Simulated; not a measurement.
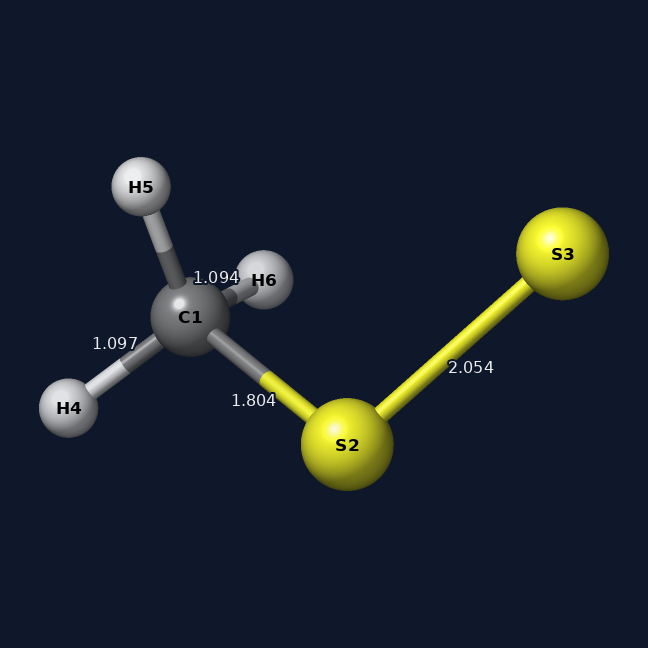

Bond lengths are marked in Å; every bond is drawn as one stick. State: charge −1, singlet. Computed geometry: PBE0-D4/def2-TZVPD optimisation. No frequency run is at hand to confirm it as a minimum.

Which of the marked bonds are single, double, triple or aromatic?

C1–S2 single; C1–H4 single; C1–H6 single; S2–S3 single. This is one Lewis structure.

Give the structure as SMILES.

CS[S-]

Time and hardware: the PBE0-D4/def2-TZVPD relaxation behind this (6 atoms in its input) needed 19 s (wall time) on 2 threads of Arm Neoverse V2. The host was shared with other jobs. The program was a development build.
